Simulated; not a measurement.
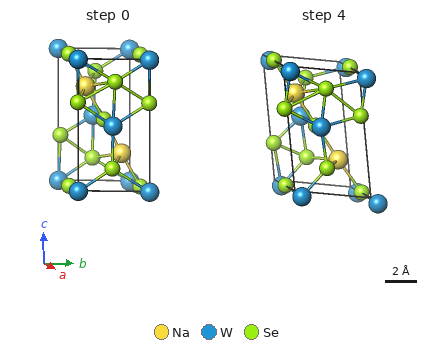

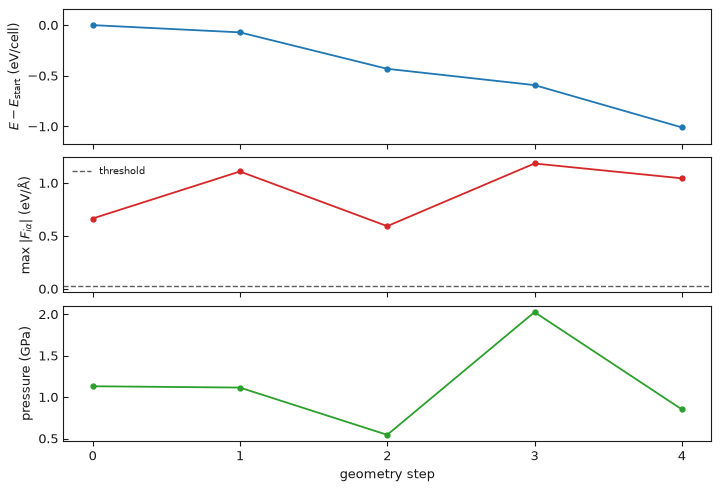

First and last geometry of a relaxation of crystalline NaWSe3 (a generated structure, set up in P1) (coarse preliminary run), with the history of the run. The picture is a ball-and-stick view of the cell of the calculation, reduced to other axes, seen slightly off an axis. Lengths and directions refer to the drawn axes.

Method: DFT PBE, scalar-relativistic, plane waves, PAW.

Input
```yaml
crystal:
  lattice:
    - [2.5820125738, 4.1974793422, -0.0103815166]
    - [-0.0045497012, 0.0153568615, -4.8843975087]
    - [-7.7870668005, 4.223471818, -0.0199762776]
  atoms:
    - { symbol: Na, position: [0.242761708, 0.5035689133, 0.75351344] }
    - { symbol: Na, position: [0.7441339258, 0.5014688275, 0.2479733114] }
    - { symbol: W, position: [0.0006717581, -0.0013786666, 0.9957661597] }
    - { symbol: W, position: [0.4875653177, 0.0012133883, 0.4925788344] }
    - { symbol: Se, position: [1.0023286311, 0.0242548074, 0.6678685575] }
    - { symbol: Se, position: [0.4764522686, -0.0017529952, 0.1711421486] }
    - { symbol: Se, position: [0.516599012, -0.0062949235, 0.8296338689] }
    - { symbol: Se, position: [0.0248473899, -0.0102136215, 0.3412326921] }
    - { symbol: Se, position: [0.4983880851, 0.5011568197, 0.5026780666] }
    - { symbol: Se, position: [0.0062519036, 0.4879774505, -0.0023870793] }
basis:
  ecutwfc: 420
kpoints:
  mp_grid: { grid: [4, 4, 4] }
hamiltonian:
  xc: pbe
scf:
  occupations: { method: gaussian, width: 0.2 }
  lower_state_search: "off"
output:
  forces: true
  stress: true
  eigenvalues: true
relax:
  adjacent_minimum: "off"
  f_tol: 0.025
  max_steps: 60
  cell: { stress_tol: 0.25 }
```

Launched with:
```bash
dft run input.yaml --threads 1 --pin off --max-ram 2560MiB --backend cpu --events-out ev --progress --plain --runs-dir out
```

### Read the history and describe the run.

The run was cut off at its time limit before the relaxation converged, so the last structure is only a point on the way. The largest move relative to the cell is that of W3, 0.62 Å along [0 2 −1]. By element the largest moves are W 0.62 Å, Se 0.39 Å, Na 0.05 Å. The volume changes by +2.3 %, with a 4.884 → 4.982 Å (+2.0 %), b 4.928 → 5.295 Å (+7.4 %), c 8.859 → 8.474 Å (−4.3 %), α 93.1° → 102.9°, β 90.3° → 90.1°, γ 90.2° → 90.1°. Among the contacts that change: W3–Se6 3.086 → 4.345 Å, W4–Se8 3.033 → 4.147 Å, W4–Se7 2.982 → 2.588 Å, W3–Se5 2.907 → 2.516 Å. Bond angles that change, for instance: W3–Se10–W3 178.5° → 152.6°, W3–Se7–W3 118.2° → 141.6°, W4–Se5–W4 115.5° → 138.9°. The space group stays P1 (No. 1). Over 4 geometry steps the energy falls by 1.009 eV per cell of the calculation. The largest force component goes from 0.66 to 1 eV/Å. Pressure: 1.13 GPa at the start and 0.85 GPa at the end.

Cost: the PBE cell relaxation behind this (10 atoms in its input) was stopped at its time limit after 9 min of wall time on one thread of Arm Neoverse V1, with a peak memory of 0.73 GiB. The host was shared, and the program was a development build.
